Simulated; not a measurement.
# Pair distribution of amorphous Ta₂O₅

Amorphous Ta₂O₅ at 6.98 g/cm³. 77 atoms were held at 3200 K for 0.7 ps with the machine-learned potential MACE-MP-0b2 and cooled to 300 K within 2.7 ps, a quench that leaves the atoms little time to order. After that the atoms were relaxed with PBE in the fixed cell. The density was set from the start. g(r) compares the number of pairs at each distance with that of a uniform spread of atoms; distances are smeared by 0.07 Å.

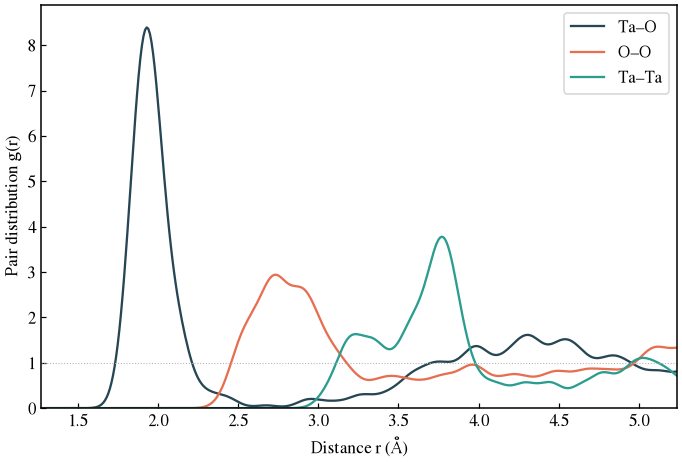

The Ta–O bonds average 1.99 Å, with a spread of 0.14 Å. Any cutoff between 2.68 and 2.90 Å counts the same neighbours: 5.55 for each Ta atom on average. The curves end at 5.2 Å, half the width of the periodic box.

Unless a measurement is named, the values are calculated.

Cost of the run (relaxation of atoms, PBE, Ta2O5, 77 atoms, k-mesh 1×1×1, cutoff 420 eV): 74 s of wall time on 4 threads of AMD EPYC 9B14 (Zen 4), shared host.
